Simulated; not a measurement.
# BClH2O: molecular dynamics, part 2 of 2

Aim: follow the molecule's vibrations and see whether its bonds hold. The start is relaxed first. Runs: 100 steps of 0.25 fs under a Langevin thermostat at 500 K; 100 steps of 0.5 fs at constant energy, with velocities drawn for 1000 K; 100 steps of 0.5 fs under a Langevin thermostat at 1500 K. SMILES of the start: OBCl.

RKS B3LYP-D4/6-31G*. The steps go on from the part before.

## 10. Positions and forces

Extended XYZ, with forces in eV/Å:

```xyz
5
time_fs=6.0 T=783 dE=0.0858
B    -0.002   -0.201   -0.067    0.263    0.732    1.655
O    -0.062   -0.176    1.329    2.362    0.396   -2.678
H    -0.882   -0.494    1.625   -2.162   -0.633    0.778
Cl    1.592    0.186   -0.818   -0.869   -0.280    0.307
H    -1.004   -0.333   -0.718    0.407   -0.215   -0.062
5
time_fs=12.5 T=635 dE=0.1445
B    -0.019   -0.228   -0.039    0.828    1.139    0.168
O    -0.058   -0.189    1.329   -2.483   -0.431   -0.402
H    -1.044   -0.276    1.631    2.462    0.121   -0.653
Cl    1.600    0.192   -0.826   -1.205   -0.559    0.600
H    -0.989   -0.302   -0.758    0.398   -0.270    0.287
5
time_fs=19.0 T=628 dE=0.1465
B     0.003   -0.213    0.000    0.529    0.429   -2.782
O    -0.067   -0.208    1.306   -1.754    0.659    2.291
H    -1.014   -0.052    1.635    1.754   -0.677   -0.594
Cl    1.594    0.193   -0.827   -0.777   -0.440    0.629
H    -0.917   -0.381   -0.774    0.247    0.028    0.455
5
time_fs=25.0 T=515 dE=0.1924
B     0.052   -0.185   -0.028   -0.830   -0.403   -0.367
O    -0.080   -0.216    1.312    4.260   -0.158   -1.196
H    -0.906   -0.021    1.620   -3.798    0.382    1.265
Cl    1.581    0.189   -0.821    0.169   -0.096    0.205
H    -0.884   -0.455   -0.742    0.199    0.276    0.094
5
time_fs=31.0 T=590 dE=0.1607
B     0.080   -0.165   -0.067   -2.047   -0.849    2.135
O    -0.068   -0.214    1.321   -0.652    0.887   -0.766
H    -1.017   -0.089    1.625    1.455   -0.552   -0.740
Cl    1.570    0.184   -0.814    1.279    0.250   -0.367
H    -0.863   -0.473   -0.729   -0.036    0.264   -0.262
5
time_fs=37.5 T=783 dE=0.0872
B     0.049   -0.169   -0.044   -0.737   -0.301   -0.239
O    -0.045   -0.192    1.307   -2.911   -0.312    0.196
H    -1.056   -0.347    1.514    2.759    0.338   -0.285
Cl    1.570    0.181   -0.810    0.701    0.153   -0.125
H    -0.874   -0.406   -0.796    0.189    0.122    0.453
5
time_fs=44.0 T=741 dE=0.1017
B     0.002   -0.182   -0.021    0.980    0.781   -2.696
O    -0.041   -0.172    1.286    0.863   -0.014    1.087
H    -0.863   -0.576    1.498   -1.586   -0.424    1.050
Cl    1.578    0.180   -0.807   -0.268   -0.059    0.155
H    -0.916   -0.309   -0.788    0.010   -0.284    0.403
5
time_fs=50.0 T=854 dE=0.0569
B    -0.011   -0.172   -0.065   -0.095    0.358    0.258
O    -0.045   -0.168    1.292    0.725   -0.245   -0.490
H    -0.761   -0.689    1.658   -0.665    0.072    0.146
Cl    1.584    0.178   -0.803   -0.573   -0.033    0.015
H    -1.017   -0.322   -0.728    0.607   -0.152    0.070
```

On run 2: The temperature starts at 1000 K and averages 612 K in the second half, where it ranges from 212 to 874 K. The total energy strays from its start by at most 1.15 meV/atom, 2.4 % of the mean kinetic energy, fair for a step of 0.5 fs. The bonds all hold.

## 11. Run 3

100 steps of 0.5 fs under a Langevin thermostat at 1500 K, from the relaxed start.

input.yaml reads:

```yaml
crystal:
  periodic: [false, false, false]
  atoms:
    - { symbol: B, position_ang: [-0.006465, -0.035562, 0.011364] }
    - { symbol: O, position_ang: [0.024716, -0.118016, 1.356123] }
    - { symbol: H, position_ang: [-0.866697, -0.159956, 1.733575] }
    - { symbol: Cl, position_ang: [1.536859, 0.049684, -0.847843] }
    - { symbol: H, position_ang: [-1.017613, -0.017549, -0.621118] }
basis:
  gaussian: { orbitals: "6-31G*" }
hamiltonian:
  xc: b3lyp
  dispersion: d4
md:
  timestep: 0.5
  n_steps: 100
  ensemble: nvt_langevin
  temperature: 1500.0
  initial_velocities: maxwell_boltzmann
  seed: 11418
  friction: 0.001
```

Run with:

```console
$ dft run input.yaml --threads 1 --pin off --max-ram 2048MiB --backend cpu --events-out ev --progress --plain --runs-dir out
```

The log of the run (excerpt; [...] marks lines left out):

```text
Warning: RAYON_NUM_THREADS=1 ignored (pool sized by the plan → 1); use --threads N
[...]
Functional definition: B3LYP
[...]
557 factors; integrals over basis functions are off by at most 4.2e-4 eV
[...]
mean field -15280.80858691 eV, -561.5593578648 hartree, gradient 6.7e-5 eV, S^2 0.000000; 0 other end points of the search recorded, 0 dependent functions left out
[...]
reference -15280.80876536 eV, -561.5593644228 hartree; 16, 16 occupied and 37, 37 virtual orbitals, 557 factors
md step     0: t =     0.00 fs  T =  1200.0 K  F+E_penalty+E_count = -15280.91548426 eV  E_kin = 0.775560 eV  (22 SCF iters)
[...]
md step    12: t =     6.00 fs  T =   663.8 K  F+E_penalty+E_count = -15280.56185417 eV  E_kin = 0.429017 eV  (25 SCF iters, 3 dispersion substeps)
[...]
md step    24: t =    12.00 fs  T =   524.6 K  F+E_penalty+E_count = -15280.45422806 eV  E_kin = 0.339051 eV  (25 SCF iters, 3 dispersion substeps)
[...]
md step    36: t =    18.00 fs  T =   395.9 K  F+E_penalty+E_count = -15280.41202656 eV  E_kin = 0.255840 eV  (23 SCF iters, 3 dispersion substeps)
[...]
md step    48: t =    24.00 fs  T =   331.9 K  F+E_penalty+E_count = -15280.33898790 eV  E_kin = 0.214516 eV  (25 SCF iters, 3 dispersion substeps)
md step    49: t =    24.50 fs  T =   344.8 K  F+E_penalty+E_count = -15280.35135306 eV  E_kin = 0.222864 eV  (25 SCF iters, 3 dispersion substeps)
md step    50: t =    25.00 fs  T =   397.5 K  F+E_penalty+E_count = -15280.38005815 eV  E_kin = 0.256900 eV  (25 SCF iters, 3 dispersion substeps)
```

## 12. The log goes on: dynamics from the start

The log, continued (excerpt; [...] marks lines left out):

```text
md step    51: t =    25.50 fs  T =   467.9 K  F+E_penalty+E_count = -15280.41736057 eV  E_kin = 0.302396 eV  (25 SCF iters, 3 dispersion substeps)
[...]
md step    63: t =    31.50 fs  T =   820.3 K  F+E_penalty+E_count = -15280.58838238 eV  E_kin = 0.530163 eV  (23 SCF iters, 3 dispersion substeps)
[...]
md step    75: t =    37.50 fs  T =   741.2 K  F+E_penalty+E_count = -15280.54168056 eV  E_kin = 0.479034 eV  (24 SCF iters, 3 dispersion substeps)
[...]
md step    87: t =    43.50 fs  T =   884.4 K  F+E_penalty+E_count = -15280.55668589 eV  E_kin = 0.571562 eV  (24 SCF iters, 3 dispersion substeps)
[...]
md step    99: t =    49.50 fs  T =  1100.6 K  F+E_penalty+E_count = -15280.65662295 eV  E_kin = 0.711306 eV  (23 SCF iters, 3 dispersion substeps)
[...]
md step   100: t =    50.00 fs  T =  1124.8 K  F+E_penalty+E_count = -15280.66177176 eV  E_kin = 0.726974 eV  (25 SCF iters, 3 dispersion substeps)
Total energy: -15280.66194749 eV, -561.5539689654 hartree
Atom 0 at    -0.075790     0.023171    -0.080076 Å, force     0.773293    -0.354685     1.635568 eV/Å
Atom 1 at    -0.080134    -0.180394     1.294945 Å, force    -0.757370    -0.281769    -1.474642 eV/Å
Atom 2 at    -0.884211    -0.636176     1.601725 Å, force    -0.057747     0.437487     0.006012 eV/Å
Atom 3 at     1.532789     0.169331    -0.724989 Å, force     0.937962     0.327468    -0.466076 eV/Å
Atom 4 at    -0.898962     0.078135    -0.915894 Å, force    -0.896138    -0.128502     0.299138 eV/Å
Dipole moment:    -0.528544    -0.170312     0.151729 e Å
```

Wall time 62 s (1 thread of Intel Xeon 6975P-C (Granite Rapids), shared host); peak memory 0.11 GiB.

## 13. The trajectory

The trajectory, every 4 steps (energies from step 0):

```csv
time (fs),T (K),potential energy change (meV/atom)
0.0,1200,0.0
2.0,1017,24.7
4.0,881,41.6
6.0,664,70.7
8.0,525,88.4
10.0,509,95.4
12.0,525,92.3
14.0,591,81.8
16.0,455,96.3
18.0,396,100.7
20.0,223,124.8
22.0,306,116.8
24.0,332,115.3
26.0,515,93.0
28.0,592,87.8
30.0,700,77.5
32.0,832,65.2
34.0,829,68.5
36.0,861,61.1
38.0,718,77.5
40.0,803,67.5
42.0,834,74.2
44.0,923,66.8
46.0,885,71.1
48.0,912,70.4
50.0,1125,50.7
```

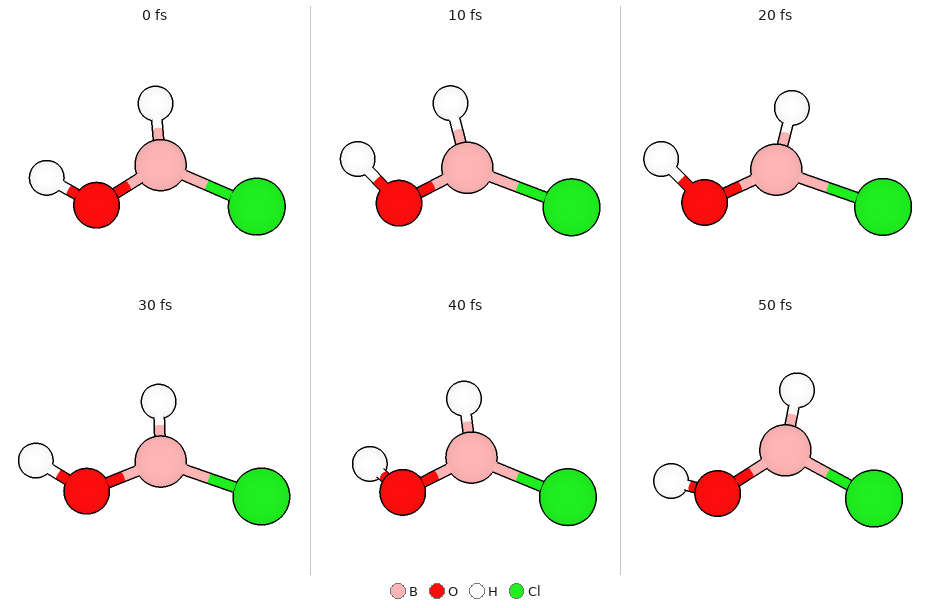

Six frames of the run, seen from a chosen angle. Sticks join atoms within a bonding distance in each frame.

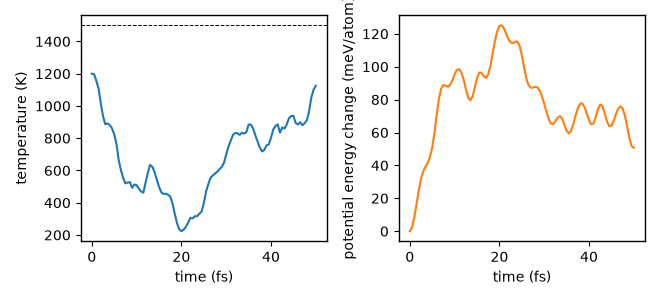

Traces against time; each panel has its own scale. The dashed line is the set temperature.

## 14. Frames from the trajectory

Positions (Å) and forces (eV/Å):

```xyz
5
time_fs=6.0 T=664 dE=0.3536
B    -0.008   -0.061    0.048   -0.268    0.247    0.077
O    -0.053   -0.140    1.396    2.871   -0.150   -0.500
H    -0.923    0.050    1.677   -1.806    0.097    0.717
Cl    1.579    0.060   -0.879   -1.550   -0.265    0.862
H    -1.147   -0.018   -0.365    0.753    0.070   -1.156
5
time_fs=12.5 T=585 dE=0.4323
B    -0.018   -0.081    0.088    0.626    0.431   -0.366
O    -0.112   -0.164    1.446   -0.527    0.917   -0.533
H    -1.031    0.191    1.651    1.350   -0.925   -0.035
Cl    1.606    0.076   -0.900   -1.935   -0.429    1.467
H    -1.073    0.002   -0.482    0.486    0.006   -0.532
5
time_fs=19.0 T=276 dE=0.5780
B    -0.007   -0.089    0.109    0.879    0.406   -0.943
O    -0.152   -0.178    1.474   -1.107    1.071   -1.263
H    -1.079    0.161    1.730    1.747   -0.981   -0.521
Cl    1.611    0.090   -0.906   -1.170   -0.410    1.770
H    -0.834   -0.021   -0.771   -0.349   -0.086    0.956
5
time_fs=25.0 T=397 dE=0.5354
B     0.036   -0.073    0.100    0.038    0.102    0.130
O    -0.176   -0.184    1.467    3.490   -0.017   -2.591
H    -1.028   -0.022    1.802   -2.116    0.204    0.300
Cl    1.601    0.105   -0.894   -0.538   -0.263    1.675
H    -0.772   -0.058   -0.764   -0.875   -0.026    0.486
5
time_fs=31.0 T=784 dE=0.3408
B     0.071   -0.051    0.086   -2.315   -0.321   -0.007
O    -0.171   -0.182    1.424    1.169    0.177    0.203
H    -1.099   -0.244    1.758    0.930    0.085   -0.991
Cl    1.582    0.120   -0.865   -0.319   -0.082    1.096
H    -0.953   -0.095   -0.564    0.535    0.141   -0.301
5
time_fs=37.5 T=741 dE=0.3738
B     0.032   -0.037    0.062   -0.507    0.073   -0.864
O    -0.129   -0.173    1.378   -1.385   -1.175    0.995
H    -1.092   -0.520    1.408    2.077    0.984    0.614
Cl    1.564    0.136   -0.819   -0.311    0.065    0.479
H    -1.027   -0.071   -0.471    0.125    0.053   -1.224
5
time_fs=44.0 T=923 dE=0.3342
B    -0.033   -0.018    0.001    0.389    0.551   -1.048
O    -0.093   -0.173    1.346    0.217   -0.146   -1.095
H    -0.927   -0.634    1.318   -1.333   -0.365    1.356
Cl    1.545    0.151   -0.770    0.170    0.180   -0.045
H    -1.001    0.012   -0.769    0.557   -0.220    0.833
5
time_fs=50.0 T=1125 dE=0.2537
B    -0.076    0.023   -0.080    0.773   -0.355    1.636
O    -0.080   -0.180    1.295   -0.757   -0.282   -1.475
H    -0.884   -0.636    1.602   -0.058    0.438    0.006
Cl    1.533    0.169   -0.725    0.938    0.328   -0.466
H    -0.899    0.078   -0.916   -0.896   -0.129    0.299
```

On run 3: Against a set 1500 K the second half averages 800 K, going from 397 to 1125 K over that half; 73 meV/atom has gone into potential energy, and a thermostat that acts over some 1000 fs has not made it up in 50 fs. No bond forms or breaks.

## 15. Summary of results

The summary covers parts 1 to 2.

| quantity | value |
| --- | --- |
| relaxation of the start | 5 moves, 0.268 eV lower |
| run 1: length | 100 steps of 0.25 fs |
| run 1: temperature, first and last step | 400 and 373 K |
| run 1: temperature, second half | mean 327 K, from 278 to 373 K |
| run 1: potential energy, second half | +19 meV/atom from this run's first step |
| run 1: bonds formed or broken | 0 |
| run 2: length | 100 steps of 0.5 fs |
| run 2: temperature, first and last step | 1000 and 854 K |
| run 2: temperature, second half | mean 612 K, from 212 to 874 K |
| run 2: potential energy, second half | +31 meV/atom from this run's first step |
| run 2: largest change of the total energy | 1.15 meV/atom |
| run 2: bonds formed or broken | 0 |
| run 3: length | 100 steps of 0.5 fs |
| run 3: temperature, first and last step | 1200 and 1125 K |
| run 3: temperature, second half | mean 800 K, from 397 to 1125 K |
| run 3: potential energy, second half | +73 meV/atom from this run's first step |
| run 3: bonds formed or broken | 0 |

**Reading.** Mean temperatures of the second halves: 327 K, 612 K, 800 K. No bond formed or broke in any run. A run of 50 fs with 5 atoms shows the motion but fixes no equilibrium value. The nuclei move classically, without zero-point motion, which matters most for hydrogen.
